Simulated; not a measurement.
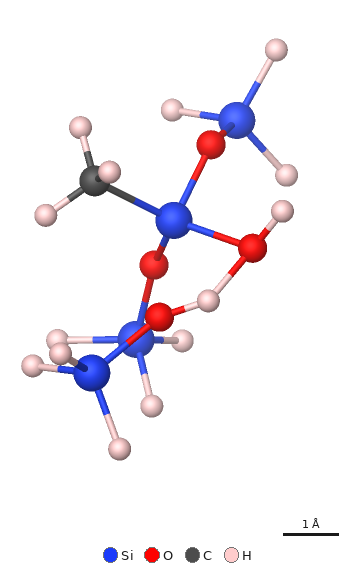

CH14O4Si4 (started from a transition state, displaced along its imaginary mode), before the relaxation. The picture is a ball-and-stick view, seen from a free direction.

The calculation used RKS PBE0-D4/def2-TZVP.

Input file:
```yaml
crystal:
  periodic: [false, false, false]
  atoms:
    - {symbol: Si, position_ang: [-0.591628, 0.334326, 0.305150]}
    - {symbol: O, position_ang: [-0.362016, 0.089041, -1.754073]}
    - {symbol: Si, position_ang: [0.781977, 0.402455, -2.896872]}
    - {symbol: O, position_ang: [-1.275064, 0.408048, 1.808583]}
    - {symbol: Si, position_ang: [-1.088440, -0.476549, 3.156573]}
    - {symbol: O, position_ang: [0.607467, -0.760763, 0.545389]}
    - {symbol: Si, position_ang: [1.686590, -1.880046, 0.041153]}
    - {symbol: C, position_ang: [-0.059766, 2.115799, 0.090122]}
    - {symbol: H, position_ang: [-1.285532, -0.108785, -1.570914]}
    - {symbol: O, position_ang: [-2.012431, -0.277282, -0.453207]}
    - {symbol: H, position_ang: [0.520611, 1.711167, -3.548211]}
    - {symbol: H, position_ang: [2.122514, 0.466417, -2.245227]}
    - {symbol: H, position_ang: [0.767629, -0.681386, -3.902287]}
    - {symbol: H, position_ang: [-1.248548, -1.931879, 2.894636]}
    - {symbol: H, position_ang: [0.252899, -0.243817, 3.753422]}
    - {symbol: H, position_ang: [-2.139272, -0.032871, 4.102576]}
    - {symbol: H, position_ang: [3.068430, -1.338084, 0.139489]}
    - {symbol: H, position_ang: [1.427344, -2.270934, -1.371316]}
    - {symbol: H, position_ang: [1.579770, -3.089015, 0.899390]}
    - {symbol: H, position_ang: [0.068025, 2.577995, 1.072436]}
    - {symbol: H, position_ang: [-0.830165, 2.684645, -0.440783]}
    - {symbol: H, position_ang: [0.871294, 2.237267, -0.468908]}
    - {symbol: H, position_ang: [-2.861389, 0.064152, -0.157223]}
basis:
  gaussian: {orbitals: def2-TZVP}
hamiltonian: {xc: pbe0, dispersion: d4}
relax: {f_tol: 0.005, max_steps: 200}
```

Run as
```bash
dft run in.yaml --threads 4 --pin off --events-out ev --progress --plain --max-ram 66560MiB --backend cuda --devices 0, --max-vram 37GiB
```

**Predict the outcome.**

After 49 geometry steps the energy has fallen by 28.3 kcal/mol. The largest force component goes from 3.9 to 0.0041 eV/Å. The atom that moves furthest after the best rigid fit is H12 (1.83 Å). By element the largest moves are H 1.83 Å, O 1.11 Å, Si 1.02 Å, C 0.81 Å. Among the contacts that change: Si1–O2 2.086 → 3.319 Å, Si1–H9 2.049 → 2.749 Å, H9–O10 1.344 → 1.851 Å, Si1–O10 1.723 → 1.655 Å. Among the angles between lasting bonds that change: Si3–O2–H9 146.9° → 118.8°, C8–Si1–O10 121.4° → 107.2°, O4–Si1–O10 94.3° → 107.2°. Among other motions, groups turn about O6–Si7 by about 75°, Si1–O10 by about 75°, Si1–O4 by about 30°. The run took about 120 s of wall time on a shared GPU.

History of the run:

| step | E − E(0), kcal/mol | largest force component, eV/Å |
| --- | --- | --- |
| 0 | 0.00 | 3.8965 |
| 1 | -6.19 | 1.0334 |
| 2 | -11.59 | 1.3541 |
| 3 | -18.53 | 0.7012 |
| 4 | -21.35 | 0.6801 |
| 5 | -22.89 | 0.3092 |
| 6 | -23.64 | 0.3032 |
| 7 | -24.22 | 0.1921 |
| 8 | -24.66 | 0.5319 |
| 9 | -25.16 | 0.3809 |
| 10 | -25.71 | 0.3702 |
| 12 | -26.63 | 0.2581 |
| 14 | -27.27 | 0.3480 |
| 16 | -27.67 | 0.2582 |
| 18 | -27.98 | 0.0459 |
| 20 | -28.02 | 0.0564 |
| 22 | -28.05 | 0.0267 |
| 24 | -28.08 | 0.1389 |
| 26 | -28.13 | 0.1184 |
| 28 | -28.17 | 0.2047 |
| 31 | -28.25 | 0.1017 |
| 33 | -28.26 | 0.0450 |
| 35 | -28.29 | 0.0319 |
| 37 | -28.31 | 0.0301 |
| 39 | -28.32 | 0.0159 |
| 41 | -28.33 | 0.0136 |
| 43 | -28.33 | 0.0064 |
| 45 | -28.33 | 0.0050 |
| 47 | -28.33 | 0.0035 |
| 49 | -28.33 | 0.0041 |

Final geometry:

```xyz
23

Si   -0.6821    0.4534    0.7975
O     0.4473    0.5954   -2.3203
Si    0.7109   -0.1241   -3.7721
O    -1.6342    0.1505    2.0829
Si   -1.6311   -0.7129    3.4781
O     0.3944   -0.7603    0.7107
Si    1.7592   -1.3353    0.0062
C     0.1421    2.0941    0.8773
H    -0.4445    0.5677   -1.9393
O    -1.6538    0.4575   -0.5416
H     0.1761    0.6897   -4.8988
H     2.1798   -0.2595   -3.9214
H     0.0766   -1.4707   -3.8400
H    -1.8263   -2.1571    3.1909
H    -0.3465   -0.5273    4.2018
H    -2.7508   -0.2204    4.3166
H     2.7025   -0.2332   -0.3036
H     1.4261   -2.0881   -1.2285
H     2.3921   -2.2637    0.9775
H     0.8280    2.1408    1.7261
H    -0.5921    2.8951    0.9823
H     0.7150    2.2672   -0.0368
H    -2.3883   -0.1591   -0.5457
```

The end point in the same view:

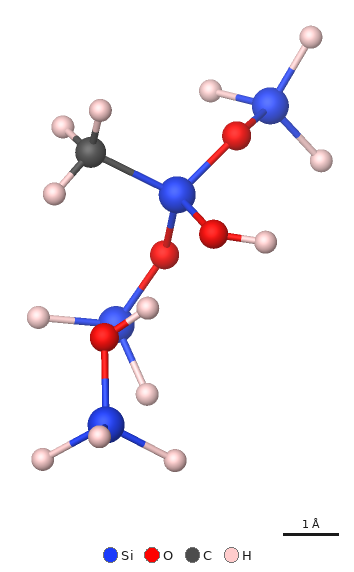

Hardware: one NVIDIA H100 GPU, with 4 threads of AMD EPYC 7R13. The host and GPU were shared, and the program was a development build.
